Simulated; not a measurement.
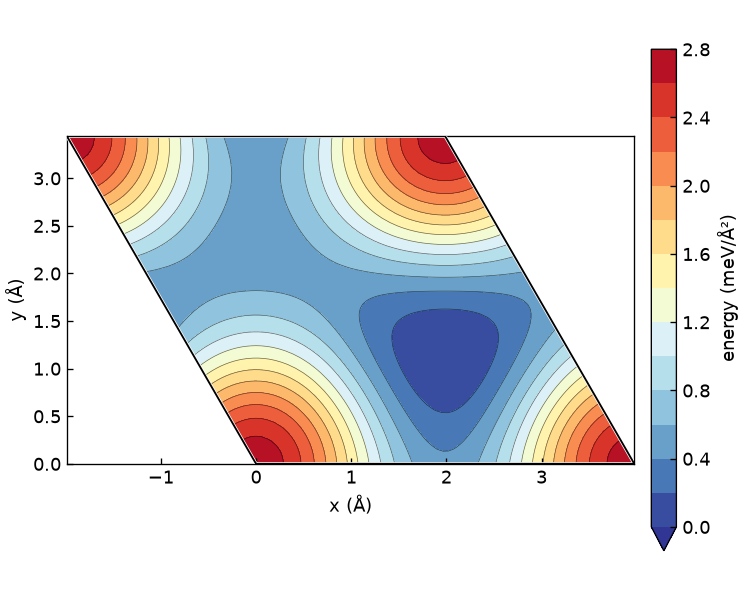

A bilayer of two Te₂Pt sheets of the 1T type (6 atoms in the cell). The upper layer of a bilayer is slid over the lower one; relaxed at each slide: nothing; the origin of the map has Te6 above Te2; the distance between the facing planes is held at 3.98 Å. Places are given modulo a cell vector. The map is drawn in real space over the plane of the slide. The scan uses a 6 × 6 grid; 10 points were computed and 26 follow by symmetry. Energies: meV/Å², counted from the lowest grid point. At a held distance the lowest stacking need not be the one that binds best once the distance relaxes. This map comes from DFT PBE+D3(BJ), scalar-relativistic, plane waves, PAW. Settings: cutoff 420 eV, k-mesh 9×9×1, gaussian smearing 0.05 eV, no spin polarisation.

In the figure: filled contours, the outline of one cell of the plane. Between grid points the surface is interpolated.

The lowest grid point is at (4/6, 2/6) of the cell vectors. The highest grid point, (0/6, 0/6) of the cell vectors, lies 2.73 meV/Å² above the lowest. Facing atoms of the upper layer at the lowest point: Te above Pt of a deeper plane, the Pt behind them above Te; at the highest: Te above Te, the Pt behind them above Te.

The scan is repeated with another setting: the distance between the facing planes is held at 3.73 Å; all else is set up alike.

Question: What will the new map look like?

Answer: The lowest place stays at (4/6, 2/6) of the cell vectors. The span from the lowest to the highest grid point grows from 2.73 to 5.44 meV/Å². Higher wells of the new map: (2/6, 4/6) of the cell vectors, 0.58 meV/Å² up (that grid point lay 0.48 meV/Å² up before). Closer layers feel more of the short-range repulsion between facing atoms, which depends on the stacking. In the new map: facing atoms of the upper layer at the lowest point: Te above Pt of a deeper plane, the Pt behind them above Te; at the highest: Te above Te, the Pt behind them above Te.

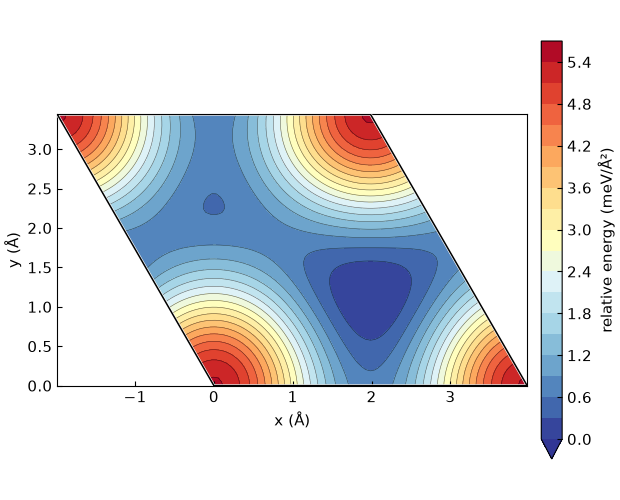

The map after the change, on a colour scale of its own. Drawn: filled contours, the outline of one cell of the plane. Between grid points the surface is interpolated.

PAW datasets: the set soft_1.

Run times: of two timed runs behind this (inputs of 6 atoms), the shorter took 9 min of wall time and the longer 10 min, on 1 to 2 threads of Arm Neoverse N1 or Arm Neoverse V2. Launch command of the longer: `dft run input.yaml --threads 2 --pin off --max-ram 6144MiB --backend cpu --events-out ev --progress --plain --runs-dir out`. The hosts were shared, and the program was a development build.
